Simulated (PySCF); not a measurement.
## C2HF3: one change and its effect

System: C2HF3 (Trifluoroethylene).
Method of run 1: GIAO PBE0/pcSseg-1 NMR shielding, non-relativistic, IEF-PCM tetrahydrofuran (PySCF 2.14.0).

The geometry comes from this level: PBE0-D3(BJ)/def2-SVP. Text and figures count atoms from 1; the logs count them from 0 in places.

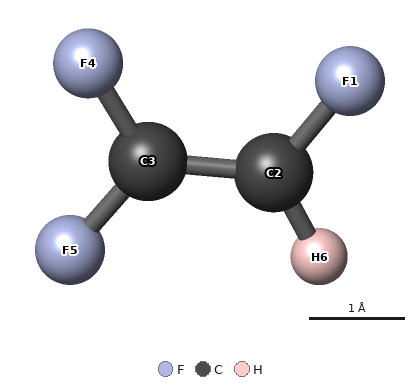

The structure as given in the input (ball-and-stick view, seen at a tilt; atoms are numbered from 1 in the order of the input).

**Input file, run 1**
```
{"job": {"kind": "nmr", "xc": "PBE0", "basis": "pcSseg-1", "solvent": "tetrahydrofuran", "pop": false}, "charge": 0, "multiplicity": 1}
F      1.754644     0.164377     0.179602
C      0.564191    -0.407236     0.044659
C     -0.543551     0.322119    -0.050651
F     -0.584774     1.627508    -0.022981
F     -1.733196    -0.209797    -0.185986
H      0.545430    -1.496840     0.014441
```

The first line tells a small driver script what to run in PySCF; the rest is the geometry in Å.

Hardware: 1 CPU thread, shared host.

**Output (run 1)**
```
coarse grid: 6056 points
cycle   1  E = -375.7685337903  dE =  8.359e-01  |g| = 6.719e-01  |ddm| = 2.189e+00
cycle   2  E = -375.6908546091  dE =  7.768e-02  |g| = 9.791e-01  |ddm| = 8.654e-01
cycle   3  E = -375.8405678370  dE = -1.497e-01  |g| = 5.545e-02  |ddm| = 5.627e-01
cycle   4  E = -375.8409457262  dE = -3.779e-04  |g| = 3.022e-02  |ddm| = 5.178e-02
cycle   5  E = -375.8410881284  dE = -1.424e-04  |g| = 6.296e-03  |ddm| = 2.360e-02
cycle   6  E = -375.8410943089  dE = -6.180e-06  |g| = 1.579e-03  |ddm| = 4.358e-03
final grid: 62600 points
cycle   7  E = -375.8870763078  dE = -2.226e-05  |g| = 4.194e-03  |ddm| = 1.336e-02
cycle   8  E = -375.8870740903  dE =  2.218e-06  |g| = 5.679e-03  |ddm| = 5.946e-03
cycle   9  E = -375.8870799783  dE = -5.888e-06  |g| = 5.948e-04  |ddm| = 3.269e-03
cycle  10  E = -375.8870800351  dE = -5.672e-08  |g| = 1.062e-04  |ddm| = 4.597e-04
cycle  11  E = -375.8870800362  dE = -1.130e-09  |g| = 7.484e-05  |ddm| = 1.125e-04
cycle  12  E = -375.8870800371  dE = -9.300e-10  |g| = 5.330e-06  |ddm| = 5.250e-05
converged SCF energy = -375.8870800371

GIAO shielding tensors (ppm)
atom      isotropic    diamagn.    paramagn.     s11        s22        s33       span
  0 F      396.586     469.836     -73.251    315.768    400.965    473.024    157.256
  1 C       58.900     249.490    -190.590      6.339     77.153     93.209     86.870
  2 C       18.506     249.394    -230.888    -54.661     48.678     61.499    116.160
  3 F      277.872     471.872    -194.001    242.757    286.124    304.734     61.977
  4 F      305.270     472.211    -166.942    271.772    303.927    340.109     68.337
  5 H       24.336      28.088      -3.752     22.038     23.362     27.608      5.570
```

The input of run 2 differs as follows (lines with − go, lines with + come):
```diff
-"solvent": "tetrahydrofuran"
+"solvent": "water"
```

What does this change do to the results?

The total energy of run 2 is 0.36 kcal/mol lower: the change of the electrostatic solvation energy at this fixed geometry, without cavity or dispersion terms. The dipole moment goes from 1.47 to 1.52 D. Of all shieldings, the largest change is that of F4, by +0.9 ppm. The number of SCF iterations is the same.

**Output (run 2)**
```
coarse grid: 6056 points
cycle   1  E = -375.7696941705  dE =  8.347e-01  |g| = 6.694e-01  |ddm| = 2.189e+00
cycle   2  E = -375.6944923343  dE =  7.520e-02  |g| = 9.699e-01  |ddm| = 8.517e-01
cycle   3  E = -375.8411840659  dE = -1.467e-01  |g| = 5.355e-02  |ddm| = 5.512e-01
cycle   4  E = -375.8415448311  dE = -3.608e-04  |g| = 2.804e-02  |ddm| = 4.819e-02
cycle   5  E = -375.8416649656  dE = -1.201e-04  |g| = 6.307e-03  |ddm| = 2.196e-02
cycle   6  E = -375.8416711621  dE = -6.197e-06  |g| = 1.391e-03  |ddm| = 4.274e-03
final grid: 62600 points
cycle   7  E = -375.8876494057  dE = -2.234e-05  |g| = 4.156e-03  |ddm| = 1.331e-02
cycle   8  E = -375.8876473900  dE =  2.016e-06  |g| = 5.600e-03  |ddm| = 5.806e-03
cycle   9  E = -375.8876529936  dE = -5.604e-06  |g| = 5.874e-04  |ddm| = 3.141e-03
cycle  10  E = -375.8876530479  dE = -5.424e-08  |g| = 9.106e-05  |ddm| = 4.393e-04
cycle  11  E = -375.8876530487  dE = -7.888e-10  |g| = 6.421e-05  |ddm| = 9.226e-05
cycle  12  E = -375.8876530493  dE = -6.672e-10  |g| = 5.197e-06  |ddm| = 4.534e-05
converged SCF energy = -375.8876530493

GIAO shielding tensors (ppm)
atom      isotropic    diamagn.    paramagn.     s11        s22        s33       span
  0 F      397.358     469.951     -72.593    316.298    401.519    474.257    157.959
  1 C       58.599     249.507    -190.908      6.234     76.454     93.111     86.877
  2 C       18.542     249.394    -230.852    -54.623     48.735     61.513    116.136
  3 F      278.808     471.947    -193.139    243.984    287.142    305.297     61.312
  4 F      305.764     472.231    -166.466    271.768    304.580    340.944     69.176
  5 H       24.254      27.986      -3.732     21.947     23.307     27.507      5.560
```

**The two runs side by side**

| quantity | run 1 | run 2 |
| --- | --- | --- |
| outcome | converged | converged |
| total energy (hartree) | −375.887080 | −375.887653 |
| HOMO (eV) | −7.37 | −7.35 |
| LUMO (eV) | 0.75 | 0.78 |
| dipole moment (D) | 1.47 | 1.52 |
| shielding of F1 (ppm) | 396.6 | 397.4 |
| shielding of C2 (ppm) | 58.9 | 58.6 |
| shielding of C3 (ppm) | 18.5 | 18.5 |
| shielding of F4 (ppm) | 277.9 | 278.8 |
| shielding of F5 (ppm) | 305.3 | 305.8 |
| shielding of H6 (ppm) | 24.3 | 24.3 |
| SCF iterations | 12 | 12 |
| basis functions | 90 | 90 |
| wall time (shared host) | 3.1 s | 3.1 s |
